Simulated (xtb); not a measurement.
**Molecular dynamics of CH6AlBN2 (part 2 of 2)**

Continued. System: CH6AlBN2, multiplicity 4, SMILES C=N[BH][AlH][NH2]. Method: GFN2-xTB (xtb 6.7.1). Some settings of this run were made unusual or wrong on purpose. The dynamics carries a metadynamics bias. The starting geometry was optimised with GFN2-xTB.

Geometry of the input (Å):
```
C  2.0991  0.1729  0.3515
N  1.1629  -0.6025  0.6602
B  0.0905  -1.3341  0.9081
Al -1.4792  -0.4142  -0.1074
N  -1.3579  1.1232  -1.0029
H  2.3487  1.0307  0.9665
H  2.7115  -0.0027  -0.5266
H  0.1443  -2.2929  1.5806
H  -2.9177  -1.0147  -0.1796
H  -0.5865  1.7704  -1.1217
H  -2.1502  1.5071  -1.5081
```

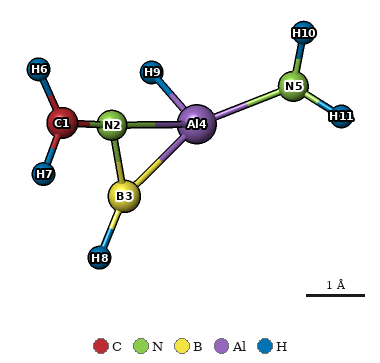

Fig. 1: The geometry at step 10 of the log (ball-and-stick view, seen at a tilt; atoms are numbered from 1 in the order of the input).

## What the program printed, continued
```
molecular dipole:
                 x           y           z       tot (Debye)
 q only:       -0.028       0.140      -0.057
   full:       -0.006       0.332      -0.185       0.966
molecular quadrupole (traceless):
                xx          xy          yy          xz          yz          zz
 q only:       -3.723      -0.987       2.352      -0.616      -1.291       1.371
  q+dip:       -3.818      -0.176       3.324      -0.588      -2.782       0.494
   full:       -4.119      -1.057       2.382      -0.893      -0.744       1.737

           -------------------------------------------------
          | TOTAL ENERGY              -13.223395489084 Eh   |
          | GRADIENT NORM               0.123298765160 Eh/α |
          | HOMO-LUMO GAP               0.069606270126 eV   |
           -------------------------------------------------
           -------------------------------------------------
          |                  Meta Dynamics                  |
           -------------------------------------------------
 trajectories on xtb.trj or xtb.trj.<n>

 MD time /ps        :    1.00
 dt /fs             :    2.00
 SCC accuracy       :    2.00
 temperature /K     :  100.00
 max steps          :   500
 block length (av.) :  2500
 dumpstep(trj) /fs  :   50.00    25
 dumpstep(coords)/fs: 1000.00   500
 H atoms mass (amu) :     4
 # deg. of freedom  :    27
 SHAKE on. # bonds  :           6  all: F
 Berendsen THERMOSTAT on
 --- metadynamics parameter ---
 kpush  :    0.022
 alpha  :    1.000
 update :      10
         time (ps)    <Epot>      Ekin   <T>   T     Etot
      0    0.00      0.00000   0.0113    0.    0.   -13.21179
    200    0.40    -13.17585   0.0207  604.  484.   -13.22660
    400    0.80    -13.21640   0.0226  587.  528.   -13.23929
 average properties
 Epot               :  -13.225604017959929
 Epot (accurate SCC):  -13.252356770502633
 Ekin               :   2.3881421498036761E-002
 Etot               :  -13.201722596461893
 T                  :   558.60470917773728
 thermostating problem
 normal exit of md()

------------------------------------------------------------------------
------------------------------------------------------------------------
 total:
 *  cpu-time:     0 d,  0 h,  0 min,  2.577 sec
 * ratio c/w:     1.000 speedup
 SCF:
 *  cpu-time:     0 d,  0 h,  0 min,  0.008 sec
 * ratio c/w:     1.000 speedup
 MD:
 *  cpu-time:     0 d,  0 h,  0 min,  2.558 sec
 * ratio c/w:     1.000 speedup
```

## Standard error
```
normal termination of xtb
```

## Trajectory as extended XYZ (Å, eV, eV/Å), 20 frames, from step=0 to step=19
```
11
Properties=species:S:1:pos:R:3 step=0 time_fs=0.0 energy=-359.81794
C     2.0991    0.1729    0.3515
N     1.1629   -0.6025    0.6602
B     0.0905   -1.3341    0.9081
Al   -1.4792   -0.4142   -0.1074
N    -1.3579    1.1232   -1.0029
H     2.3487    1.0307    0.9665
H     2.7115   -0.0027   -0.5266
H     0.1443   -2.2929    1.5806
H    -2.9177   -1.0148   -0.1796
H    -0.5865    1.7704   -1.1217
H    -2.1502    1.5071   -1.5081
11
Properties=species:S:1:pos:R:3 step=1 time_fs=50.0 energy=-360.18836
C     2.2311    0.2366    0.4357
N     1.0760   -0.4718    0.4871
B     0.3449   -1.4284    0.9210
Al   -1.6303   -0.3597    0.0452
N    -1.2900    1.0778   -1.0052
H     2.1253    1.3143    0.4969
H     3.1296   -0.3130    0.1758
H    -0.1008   -2.5027    1.0689
H    -2.9113   -1.0656   -0.4990
H    -0.5256    1.5240   -1.4999
H    -2.1855    1.5084   -1.2126
11
Properties=species:S:1:pos:R:3 step=2 time_fs=100.0 energy=-360.15780
C     2.2166    0.2635    0.4945
N     1.0932   -0.4219    0.6221
B     0.2471   -1.5544    0.5476
Al   -1.5733   -0.3785   -0.0747
N    -1.4801    1.1775   -0.8973
H     2.2617    0.7706   -0.4633
H     2.9957    0.2174    1.2479
H     0.1653   -2.6775    0.8738
H    -2.9011   -1.0855    0.3407
H    -0.6617    1.0122   -1.4727
H    -1.7994    2.0905   -1.2051
11
Properties=species:S:1:pos:R:3 step=3 time_fs=150.0 energy=-360.04556
C     2.1100    0.2147    0.5248
N     1.1878   -0.6924    0.3417
B     0.1323   -1.3500    0.5227
Al   -1.5620   -0.5220   -0.2464
N    -1.3629    1.0919   -0.9718
H     2.1353    1.0960   -0.1069
H     2.6374    0.3863    1.4571
H    -0.0959   -2.1853    1.3131
H    -2.2746   -0.4710    1.1410
H    -0.7301    1.4733   -1.6662
H    -1.7997    1.8380   -0.4399
11
Properties=species:S:1:pos:R:3 step=4 time_fs=200.0 energy=-360.46240
C     1.9702    0.2102    0.5865
N     1.0247   -0.5905    0.5010
B     0.2111   -1.7125    0.5135
Al   -1.3265   -0.3762   -0.1056
N    -1.3953    1.1249   -1.1157
H     2.0751    1.0172   -0.1306
H     2.9193    0.1673    1.1102
H     0.0798   -2.5946    1.2745
H    -2.6810   -0.2611    0.6607
H    -1.2927    1.6910   -1.9506
H    -1.9246    1.6541   -0.4301
11
Properties=species:S:1:pos:R:3 step=5 time_fs=250.0 energy=-360.37044
C     1.8066    0.0588    0.4825
N     0.5745   -0.3976    0.6023
B     0.3273   -1.8343    0.8631
Al   -1.1337   -0.1286    0.0032
N    -1.4981    1.2244   -1.1021
H     2.0861    1.0982    0.3478
H     2.6053   -0.6630    0.6167
H     0.9419   -2.7967    0.5976
H    -2.3104   -1.0620    0.4271
H    -1.4208    1.0376   -2.0957
H    -1.9130    2.1504   -1.1285
11
Properties=species:S:1:pos:R:3 step=6 time_fs=300.0 energy=-360.54174
C     1.8619    0.1207    0.6270
N     0.6562   -0.3894    0.5023
B     0.3216   -1.8075    0.5119
Al   -1.2261   -0.1571    0.0917
N    -1.4407    1.1079   -1.1837
H     2.1199    1.0837    1.0543
H     2.5206   -0.5612    0.0998
H     1.0263   -2.7199    0.7254
H    -2.5598   -0.5811    0.7821
H    -1.5661    0.7412   -2.1207
H    -1.5666    2.1145   -1.2213
11
Properties=species:S:1:pos:R:3 step=7 time_fs=350.0 energy=-360.60251
C     1.8488    0.2783    0.8667
N     0.9796   -0.5538    0.4606
B     0.2202   -1.6216    0.1481
Al   -1.3450   -0.2230    0.1594
N    -1.4781    0.7418   -1.3524
H     1.7518    1.3573    0.9217
H     2.8489   -0.1189    0.7291
H     0.2388   -2.7775   -0.0474
H    -1.7720    0.4501    1.5010
H    -1.8610    0.8862   -2.2801
H    -1.1187    1.6067   -0.9609
11
Properties=species:S:1:pos:R:3 step=8 time_fs=400.0 energy=-360.47676
C     1.7419    0.3162    0.7925
N     0.8247   -0.6798    0.5650
B     0.2039   -1.6808   -0.0265
Al   -1.1743   -0.1069    0.2031
N    -1.5605    0.7613   -1.2836
H     1.3973    1.3240    0.9977
H     2.4920   -0.0989    1.4572
H     0.5206   -2.6827   -0.5465
H    -1.1500    0.6592    1.5624
H    -2.3176    0.7081   -1.9560
H    -0.8096    1.1303   -1.8583
11
Properties=species:S:1:pos:R:3 step=9 time_fs=450.0 energy=-360.71951
C     1.7541    0.1088    1.1022
N     0.8296   -0.5901    0.5409
B     0.2770   -1.7694   -0.0379
Al   -1.0208    0.0246    0.0908
N    -1.6257    0.7842   -1.4684
H     1.4435    0.9848    1.6614
H     2.8047   -0.0441    0.8793
H     0.8439   -2.7949    0.0012
H    -1.9353    0.4415    1.2846
H    -2.4674    1.2105   -1.0971
H    -1.6155    0.8227   -2.4827
11
Properties=species:S:1:pos:R:3 step=10 time_fs=500.0 energy=-360.66425
C     1.9931   -0.0448    1.2305
N     0.8292   -0.1464    0.6952
B     0.3866   -1.4355    0.2001
Al   -1.1387   -0.2252   -0.1998
N    -1.9785    0.8418   -1.4109
H     2.2536    0.7885    1.8741
H     2.7781   -0.7679    1.0358
H     0.9474   -2.4617    0.1164
H    -1.9485    0.0131    1.1128
H    -1.9514    1.8479   -1.2883
H    -1.9865    0.6888   -2.4143
11
Properties=species:S:1:pos:R:3 step=11 time_fs=550.0 energy=-360.46855
C     2.0043   -0.0123    1.3659
N     0.9706   -0.2830    0.6069
B     0.4833   -1.4841    0.0056
Al   -1.2193   -0.1221   -0.0725
N    -1.7694    0.8572   -1.4975
H     2.4308    0.9805    1.2714
H     2.6639   -0.5789    2.0145
H     0.8362   -2.5541   -0.3185
H    -2.3498   -0.4563    0.9500
H    -1.8661    1.8633   -1.5791
H    -2.6007    0.6172   -2.0283
11
Properties=species:S:1:pos:R:3 step=12 time_fs=600.0 energy=-360.86806
C     1.6278    0.0846    1.2265
N     0.7200   -0.3782    0.4745
B     0.5185   -1.6919   -0.1327
Al   -1.0081   -0.1606   -0.0640
N    -1.6659    1.0736   -1.2717
H     1.5934    1.1440    1.4570
H     2.4965   -0.4127    1.6446
H     0.9986   -2.7615   -0.1219
H    -1.8704   -0.2494    1.2336
H    -1.3949    1.5986   -2.0958
H    -2.5834    0.6585   -1.3997
11
Properties=species:S:1:pos:R:3 step=13 time_fs=650.0 energy=-360.69333
C     1.5691    0.2317    1.1437
N     0.7654   -0.5142    0.4815
B     0.5997   -1.7922   -0.1256
Al   -1.0668   -0.2299   -0.0733
N    -1.7558    0.9345   -1.3194
H     1.0931    0.8227    1.9188
H     2.6445    0.1124    1.2215
H     1.1438   -2.8306   -0.1135
H    -1.8206    0.0686    1.2601
H    -1.0587    1.2610   -1.9793
H    -2.2534    1.8039   -1.1552
11
Properties=species:S:1:pos:R:3 step=14 time_fs=700.0 energy=-360.93530
C     1.6768    0.2832    1.2377
N     0.6998   -0.4146    0.6278
B     0.4581   -1.5358   -0.1308
Al   -1.2652   -0.3612    0.0329
N    -1.3036    0.8449   -1.3316
H     1.4159    1.2955    1.5269
H     2.6812   -0.1180    1.1543
H     0.9731   -2.2573   -0.8981
H    -2.2248   -0.3897    1.2632
H    -1.3750    0.9766   -2.3344
H    -1.6780    1.7334   -1.0139
11
Properties=species:S:1:pos:R:3 step=15 time_fs=750.0 energy=-360.69804
C     1.7007    0.2147    1.1699
N     0.5995   -0.3409    0.6171
B     0.4898   -1.4283   -0.1956
Al   -1.2245   -0.3257    0.0975
N    -1.4012    0.9566   -1.2275
H     1.6097    1.2163    1.5760
H     2.5250   -0.4645    0.9800
H     1.4402   -2.0322   -0.5222
H    -2.5298   -0.8054    0.8055
H    -1.8248    0.4551   -2.0003
H    -1.1669    1.8983   -1.5251
11
Properties=species:S:1:pos:R:3 step=16 time_fs=800.0 energy=-360.87322
C     1.7975    0.2634    1.3074
N     0.8428   -0.3913    0.6026
B     0.4959   -1.4781   -0.1187
Al   -1.1183   -0.2948   -0.1226
N    -1.7783    0.9313   -1.2871
H     1.4409    0.9218    2.0922
H     2.7941   -0.1487    1.1904
H     1.1073   -2.4709   -0.2418
H    -2.1467   -0.7256    0.9691
H    -2.5808    1.1610   -1.8628
H    -1.1162    1.5746   -1.7092
11
Properties=species:S:1:pos:R:3 step=17 time_fs=850.0 energy=-360.89298
C     1.6340    0.1868    1.4377
N     0.7467   -0.4095    0.5309
B     0.6009   -1.5153   -0.2147
Al   -1.0389   -0.3006   -0.2023
N    -1.7840    0.8296   -1.3980
H     1.4294    1.1982    1.7720
H     2.5238   -0.3940    1.6561
H     1.2927   -2.4596   -0.2803
H    -1.8148   -0.1041    1.1373
H    -2.4121    1.3041   -0.7589
H    -1.4927    1.5571   -2.0432
11
Properties=species:S:1:pos:R:3 step=18 time_fs=900.0 energy=-360.76845
C     1.6110    0.1391    1.4325
N     0.7758   -0.4926    0.5061
B     0.6920   -1.6103   -0.2027
Al   -0.9975   -0.1743   -0.1446
N    -1.7235    1.0571   -1.3536
H     1.5553    1.2089    1.6028
H     2.3015   -0.3822    2.0868
H     1.3739   -2.4868   -0.5787
H    -1.9757   -0.4914    1.0291
H    -2.4292    1.6344   -0.9099
H    -2.0695    0.6614   -2.2219
11
Properties=species:S:1:pos:R:3 step=19 time_fs=950.0 energy=-360.85597
C     1.7103    0.1073    1.4689
N     0.7512   -0.2284    0.5131
B     0.7110   -1.3863   -0.2445
Al   -1.0737   -0.2296   -0.1724
N    -1.8933    0.9342   -1.2474
H     1.6513    0.8921    2.2154
H     2.6223   -0.4617    1.6144
H     1.0694   -2.4996   -0.3250
H    -1.9900   -0.8100    0.9495
H    -1.6825    1.8922   -1.5041
H    -2.0693    0.4991   -2.1474
```

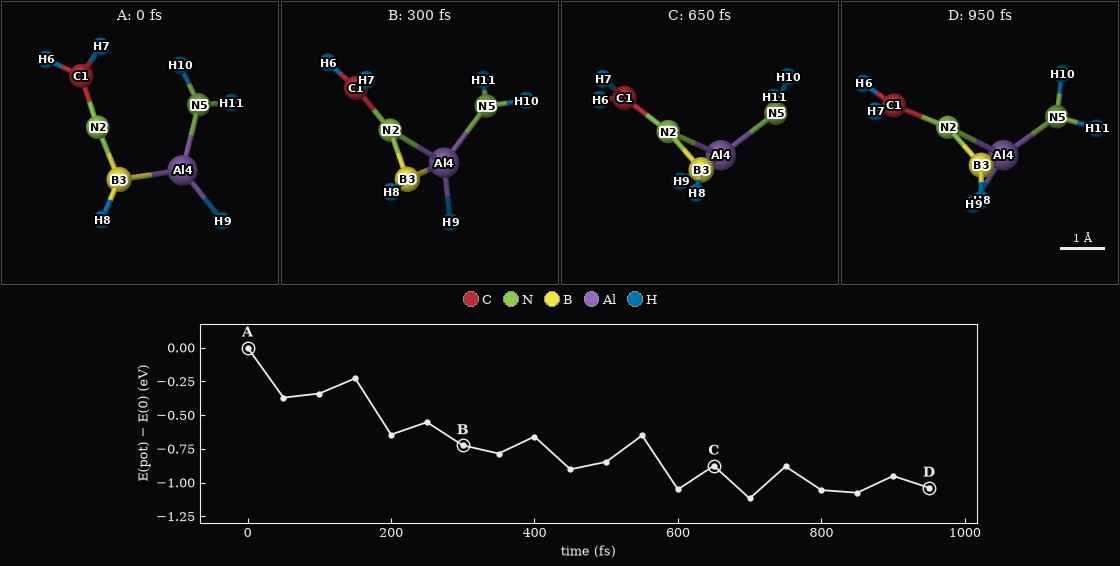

Fig. 2: Frames of the molecular dynamics (ball-and-stick, seen at a tilt) above the curves, on which the letters mark them. The trajectory kept here has 20 frames over 950 fs. The potential energy ends 1.038 eV below its first value. After an unweighted best fit of the last frame on the first, the root-mean-square displacement is 1.18 Å, and H9 has moved furthest (2.34 Å).

## Outcome

| quantity | value |
| --- | --- |
| outcome | finished |
| trajectory | 20 frames kept, 950 fs |
| electrons treated | 26 |
| potential energy (a single point apart from the frames shown) | −13.223395 hartree |
| dispersion energy (a single point apart from the frames shown) | −0.005355 hartree |
| basis functions (a single point apart from the frames shown) | 32 |
| wall time | 2.6 s |
| peak memory | 0.071 GiB |

Some settings of this run were drawn to be unusual or wrong (method set to gfn2-xtb (from gfn0-xtb); unpaired set to 3 (from 2)). It finished; results that depend on the unusual settings are not reference values.

Hardware: one thread of AMD EPYC 7R43 (Zen 3). The host was shared with other jobs.
